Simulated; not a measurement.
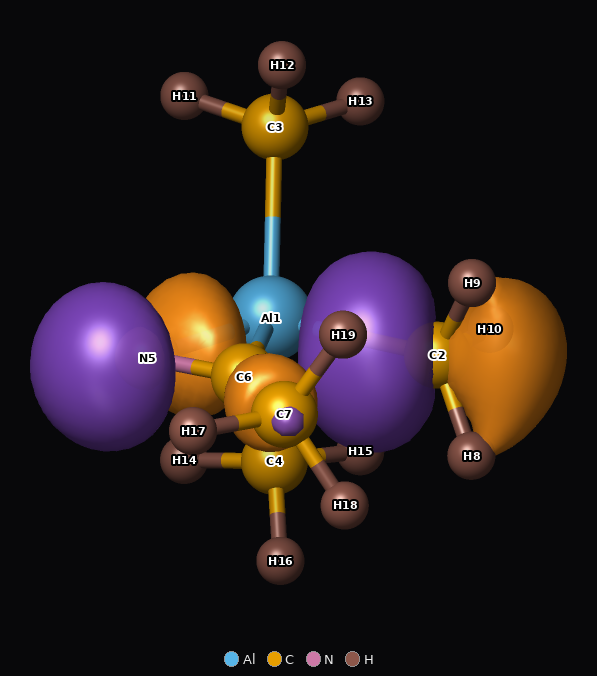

Figure. C$_{5}$H$_{12}$AlN. The HOMO at ±0.15 Å⁻³ᐟ² (orange and purple are the two phases), seen at an oblique angle.

A transition-state structure; geometry: PBE0-D4/def2-TZVP.

All numbers below come from RKS PBE0-D4/def2-TZVPP.

Input

```
crystal:
  periodic: [false, false, false]
  atoms:
    - {symbol: Al, position_ang: [-0.826681, 0.452513, -0.052214]}
    - {symbol: C, position_ang: [0.457673, -1.259605, -0.248883]}
    - {symbol: C, position_ang: [-1.365021, 0.941479, -1.867339]}
    - {symbol: C, position_ang: [-2.071155, 0.031809, 1.396181]}
    - {symbol: N, position_ang: [0.660881, 1.513090, 0.565046]}
    - {symbol: C, position_ang: [1.327097, 0.525090, 0.432974]}
    - {symbol: C, position_ang: [2.704793, 0.025714, 0.588505]}
    - {symbol: H, position_ang: [0.765241, -1.864320, 0.602583]}
    - {symbol: H, position_ang: [1.141236, -1.398514, -1.084724]}
    - {symbol: H, position_ang: [-0.508294, -1.677673, -0.580202]}
    - {symbol: H, position_ang: [-1.893330, 1.900235, -1.879211]}
    - {symbol: H, position_ang: [-0.507509, 1.037656, -2.540095]}
    - {symbol: H, position_ang: [-2.042012, 0.199001, -2.302945]}
    - {symbol: H, position_ang: [-2.668314, 0.906856, 1.672132]}
    - {symbol: H, position_ang: [-2.774823, -0.756796, 1.109247]}
    - {symbol: H, position_ang: [-1.553837, -0.303541, 2.300126]}
    - {symbol: H, position_ang: [3.314035, 0.850677, 0.960436]}
    - {symbol: H, position_ang: [2.739345, -0.803458, 1.294915]}
    - {symbol: H, position_ang: [3.100475, -0.320212, -0.366430]}
basis:
  gaussian: {orbitals: def2-TZVPP}
hamiltonian: {xc: pbe0, dispersion: d4}
output: {orbitals: {seedname: orbitals}}
```

Run with:

```sh
dft run in.yaml --threads 4 --pin off --events-out ev --progress --plain --max-ram 66560MiB --backend cuda --devices 0, --max-vram 37GiB
```

> Describe this orbital and give its energy.

By Hirshfeld shares it lies mainly on C2 (about 35 %), N5 (about 30 %), Al1 (about 10 %) and C6 (about 10 %). Its energy is −7.12 eV.

Time and hardware: the PBE0-D4/def2-TZVPP run behind this (19 atoms in its input) took 6.5 s (wall time) on one NVIDIA H100 GPU, with 4 threads of AMD EPYC 7R13. The host and GPU were shared, so the time is rough. The program was a development build.
